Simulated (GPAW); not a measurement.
# Where the electrons go in CaCl₂

CaCl₂, tetragonal, space group P4₂/mnm (No. 136), a = 6.430 Å and c = 4.227 Å. The map shows the electron density less that of free, spherical, neutral atoms set at the same places, in a plane through a Ca atom and its nearest Cl neighbour. It comes from a density by PBE in GPAW (a 450 eV cutoff and 3 × 3 × 5 k-points). The geometry is the one relaxed with PBE. Red marks more electrons than in the free atoms, blue fewer; grey discs hide the 0.65 Å about each nucleus in or near the plane.

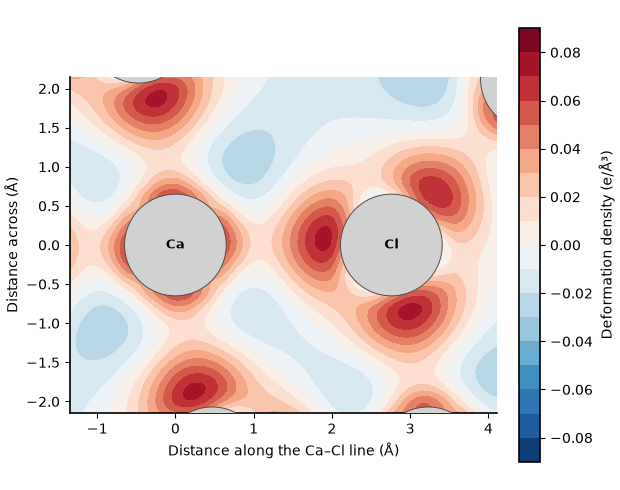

Ca and Cl are 2.76 Å apart. Along the line between them the deformation density peaks 0.86 Å from Cl, at 0.079 e/Å³; halfway it is 0.031 e/Å³. Hardly any density gathers halfway, as is usual where the bonding is mostly ionic. Counted over the region closer to an atom than to any other, the charges are Cl −0.11 e and Ca +0.22 e (positive where electrons were lost). Charges counted in this way are much smaller than oxidation numbers. In the whole cell, more than half an ångström from the nuclei, the deformation density runs from −0.040 to 0.083 e/Å³. Whether CaCl₂ takes this structure at room conditions isn't tested here.

Unless a measurement is named, the values are calculated.

Run time: 5.5 s on 4 MPI ranks of AMD EPYC 9B45 (Zen 5), shared host (GPAW, SCF and density, PBE, CaCl2, 6 atoms, k-mesh 5×3×3, cutoff 450 eV).
